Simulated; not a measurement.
# Ag3Os: single-point calculation

System: Ag3Os (4 atoms in the cell).
Method: DFT PBE, scalar-relativistic, plane waves, PAW, no spin polarisation.

The structure was made by swapping elements on the sites of another compound; it need not be a known phase. It belongs to a series of runs on one base structure; here: BiF3 (D0_3) type (Fm-3m, No. 225). Figures and captions count atoms from 1; the log counts them from 0 in places.

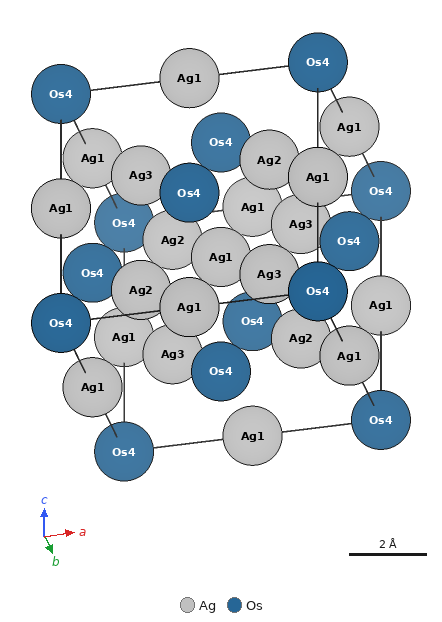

Figure 1. The structure as given in the input (spheres-only view of the cell 4 times as large as that of the calculation, set on its symmetry axes, seen at an oblique angle; atoms are numbered from 1 in the order of the input).

**Input**
```yaml
crystal:
  lattice:
    - [0.0, 3.4511272752, 3.4511272752]
    - [3.4511272752, 0.0, 3.4511272752]
    - [3.4511272752, 3.4511272752, 0.0]
  atoms:
    - { symbol: Ag, position: [0.5, 0.5, 0.5] }
    - { symbol: Ag, position: [0.25, 0.25, 0.25] }
    - { symbol: Ag, position: [0.75, 0.75, 0.75] }
    - { symbol: Os, position: [0.0, 0.0, 0.0] }
basis:
  ecutwfc: 420
kpoints:
  mp_grid: { grid: [4, 4, 4] }
hamiltonian:
  xc: pbe
scf:
  occupations: { method: gaussian, width: 0.1 }
  lower_state_search: "off"
output:
  forces: true
  stress: true
  eigenvalues: true
```

Launch command:
```bash
dft run input.yaml --threads 1 --pin off --max-ram 2560MiB --backend cpu --events-out ev --progress --plain --runs-dir out
```

**The program's output**
```
Engine: dft, aarch64-unknown-linux-gnu
Pseudopotentials: kind: paw
Pseudopotential: Ag, paw, valence charge 19, recommended cutoff 420 eV (normal), Ag.paw
Pseudopotential: Os, paw, valence charge 16, recommended cutoff 420 eV (normal), Os.paw
Functional definition: PBE
  parameter kappa = 0.804
  parameter beta = 0.06672455060314922
  exchange = pbe_x(kappa = kappa, mu = beta*pi^2/3)
  correlation = pbe_c(beta = beta)
Crystal: 4 atoms, lattice volume = 82.208 Å³
Basis set: ecut = 420 eV, 1639 PW (Γ), exchange–correlation on 72×72×72 points (8 copies of the dense FFT grid, shifted against one another)
Bands: 44, of which v1, the nominal top of the filled ones, is band 37 counted from 1 (36 counted from 0)
Symmetry: 48 space group operations
Space group: Fm-3m (ITA 225), of the structure as read, at distance tolerance 4.3e-5 Å
k-points: 8 of 64
Non-local potential: Ag, projectors of the file, l = 0: 3, l = 1: 2, l = 2: 2, l = 3: 1
Non-local potential: Os, projectors of the file, l = 0: 3, l = 1: 2, l = 2: 2, l = 3: 1
PAW form: soft (Blöchl's): semilocal exchange-correlation on the pseudo side does not see the compensation charge
PAW one-centre angular grid: Ag, 590 points (default); XC on 64 Gauss nodes
PAW one-centre angular grid: Os, 590 points (default); XC on 64 Gauss nodes
Initial density: superposition of atomic densities (neutral atoms: chi_scale 0, normalization atom), corrected by the library's trained network
Initial wavefunctions: pseudopotential atomic-orbital guess
Functional: x = pbe(κ = 0.804, μ = 0.2195149727645171), c = pbe(β = 0.06672455060314922)
SCF iter   1: F=—  HF=-34151.733916 eV  |F-HF|=—  |Δ(HF+E_count)|=         —  Δρ=3.32e-3  dr2=1.24e-2  ethr=1.77e-3  ⟨swp⟩=5.4  Hψ=1085  notcnv=0
preconditioner: auto → Kerker (q_TF=auto, 2.675 Å⁻¹)  [metal: Δε(μ)=0.041 eV  Ē_g=7.695 eV  σ=0.100 eV  W_gap=0.22  n_scr=26 (ndim 8)  ℏωp=26.2 eV  f_vac=0.000  D(μ)=13.02/eV (n_scr^D=180)]
SCF iter   2: F=—  HF=-34151.734451 eV  |F-HF|=—  |Δ(HF+E_count)|=   5.35e-4  Δρ=1.91e-3  dr2=4.64e-3  ethr=1.69e-5  ⟨swp⟩=2.1  Hψ=507  notcnv=0  defer=2
SCF iter   3: F=—  HF=-34151.733939 eV  |F-HF|=—  |Δ(HF+E_count)|=   5.12e-4  Δρ=4.55e-4  dr2=3.03e-4  ethr=6.35e-6  ⟨swp⟩=1.2  Hψ=338  notcnv=0  defer=2
SCF iter   4: F=—  HF=-34151.733895 eV  |F-HF|=—  |Δ(HF+E_count)|=   4.41e-5  Δρ=1.16e-4  dr2=9.09e-6  ethr=4.16e-7  ⟨swp⟩=2.0  Hψ=411  notcnv=0  defer=2
SCF iter   5: F=—  HF=-34151.733910 eV  |F-HF|=—  |Δ(HF+E_count)|=   1.49e-5  Δρ=2.82e-5  dr2=4.49e-7  ethr=1.25e-8  ⟨swp⟩=2.0  Hψ=489  notcnv=0  defer=2
SCF iter   6: F=-34151.733910 eV  HF=-34151.733910 eV  |F-HF|=4.80e-10  |Δ(HF+E_count)|=   7.20e-8  Δρ=6.39e-6  dr2=2.32e-8  ethr=1.37e-10  ⟨swp⟩=7.8  Hψ=1343  notcnv=0
SCF 1 converged in 6 iterations: F = -34151.733910 eV  dr2 = 2.32e-8
  greatest PAW one-centre occupation: 1.000 electrons in one spin orbital (limit 2), on the Ag atom at site 2 (counted from 0), in its partial waves of l = 0
```

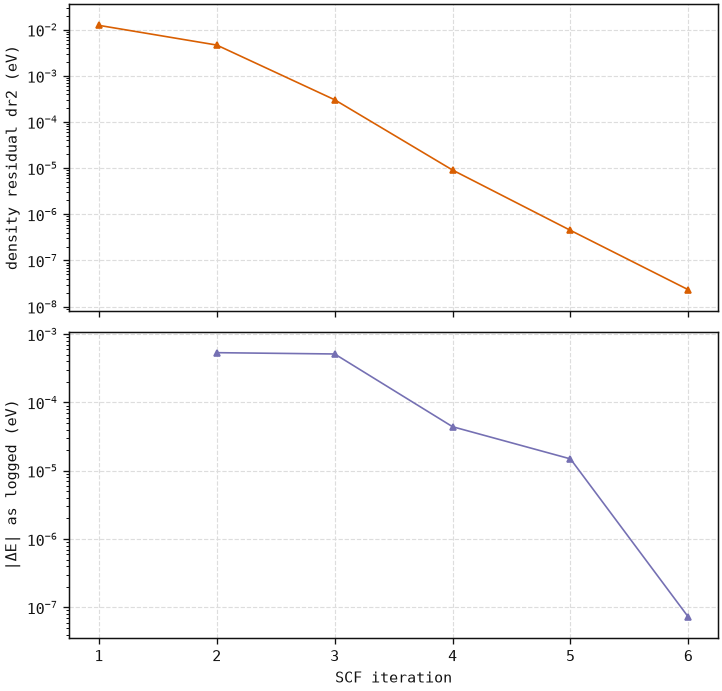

Figure 2. Convergence of the self-consistent field: density residual dr2 and size of the energy change against the SCF iteration. The residual falls at every step.

```
SCF converged after 6 iterations
Free energy (F): -34151.733910 eV
Harris-Foulkes:  -34151.733910 eV  (|F-HF|=4.80e-10)
Internal energy: -34151.669391 eV  (E = F + TS)
E sigma→0 (E₀):  -34151.701651 eV
Entropy (-TS):   -0.064519 eV (-16.130 meV/atom)
Fermi energy:    13.782139 eV
--- Per-component energies (eV) ---
  E_band       = -1093.413638
  E_kinetic    = 2135.487954
  E_local      = -8661.039523  (includes V_loc(G=0)·N_el)
  E_nonlocal   = 237.366816
  E_hartree    = 3807.941514
  E_xc         = -813.616666
  E_vxc        = -978.060898  (∫ρ·V_xc dr)
  E_paw        = -20717.069451  (= ΣΔE_a)
  E_vpaw       = -1443.042783  (= ΣTr[D̂ρ^β])
  E_aug_tail   = 0.000836  (compensation charges beyond the density's cutoff)
  E_ewald      = -10140.740871
  E_smearing   = -0.064519  (= −TS)
  E_closure    = -0.000000  (closes the sum)
  Σ components = -34151.733910   (vs F -34151.733910, Δ=0.00e0)
--- Forces (eV/Å), atoms counted from 1 ---
  atom   1  Ag     0.00000000    -0.00000000    -0.00000000
  atom   2  Ag     0.00000000    -0.00000000    -0.00000000
  atom   3  Ag     0.00000000    -0.00000000     0.00000000
  atom   4  Os    -0.00000000     0.00000000    -0.00000000
  max |Σ_I F_I| component: 2.31e-17 eV/Å
--- Stress (GPa, compression-positive) ---
      -15.629477       0.000000       0.000000
        0.000000     -15.629477      -0.000000
       -0.000000       0.000000     -15.629477
  P = ⅓ Tr σ = -15.6295 GPa (-156.295 kbar)
--- Band table (eV; the first three rows and the last of 8) ---
  k-point 0: bands = ["-77.5858", "-77.5847", "-77.4109", "-71.2548", "-41.0534", "-41.0534", "-41.0534", "-41.0490", "-41.0490", "-41.0490", "-40.8861", "-40.8861", "-40.8861", "-30.6792", "-30.6792", "-30.6792", "7.2716", "8.9162", "8.9162", "9.5406", "9.5406", "9.5406", "9.7306", "9.7306", "9.7306", "10.4223", "10.4223", "10.4223", "10.7963", "10.7963", "10.7997", "10.7997", "13.2118", "13.2118", "13.2118", "13.8995", "13.8995", "18.5817", "18.6365", "19.8290", "19.8290", "19.8290", "20.6000", "20.6000"]
  k-point 1: bands = ["-77.5856", "-77.5848", "-77.4110", "-71.2548", "-41.0543", "-41.0534", "-41.0534", "-41.0494", "-41.0494", "-41.0475", "-40.8867", "-40.8857", "-40.8857", "-30.6794", "-30.6791", "-30.6791", "7.9312", "9.1604", "9.1604", "9.2564", "9.4671", "9.4671", "9.7891", "9.7891", "10.0316", "10.2419", "10.2419", "10.3296", "10.7569", "10.7569", "10.8851", "10.8851", "12.4028", "13.1928", "13.1928", "13.7221", "13.7221", "15.8208", "18.5921", "19.1079", "19.1079", "19.6482", "20.0998", "20.0998"]
  k-point 2: bands = ["-77.5852", "-77.5852", "-77.4110", "-71.2548", "-41.0535", "-41.0535", "-41.0516", "-41.0498", "-41.0498", "-41.0497", "-40.8873", "-40.8853", "-40.8853", "-30.6796", "-30.6791", "-30.6791", "9.1229", "9.4290", "9.4602", "9.4602", "9.5206", "9.5652", "9.5652", "9.7817", "9.7817", "9.9207", "9.9207", "10.2157", "10.7259", "10.7259", "10.9498", "10.9498", "11.7700", "13.0140", "13.0140", "13.7176", "13.7176", "13.8018", "18.5732", "18.6894", "18.6894", "19.2462", "19.7833", "19.7833"]
  k-point 7: bands = ["-77.5852", "-77.5852", "-77.4111", "-71.2548", "-41.0591", "-41.0545", "-41.0522", "-41.0522", "-41.0450", "-41.0450", "-40.8867", "-40.8867", "-40.8843", "-30.6794", "-30.6794", "-30.6791", "8.8691", "9.1744", "9.1744", "9.2164", "9.5297", "9.7312", "9.7312", "9.9774", "10.1756", "10.1756", "10.2542", "10.5757", "10.7656", "10.7656", "11.1255", "11.9827", "12.0082", "12.5335", "12.5335", "13.8018", "13.9356", "14.0710", "14.0710", "14.7994", "20.8255", "20.8343", "21.3456", "21.3456"]
```

**Key numbers**

- outcome: converged
- space group (tolerance 0.01 Å): Fm-3m (225)
- electrons treated: 73
- free energy: −34151.7339 eV
- Fermi energy: 13.782 eV
- gap on the k-point mesh: none (metallic)
- pressure: −15.63 GPa
- largest force (length of the vector): under 0.001 eV/Å
- hardware: 1 thread of Arm Neoverse V2, 112 GiB of memory available, shared host
- wall time: 1.6 s
- peak memory: 0.33 GiB

**Remarks**

Spin–orbit coupling is left out, which matters for Os. The cell is under a tension of 15.6 GPa at this level, so it is not at its equilibrium volume.
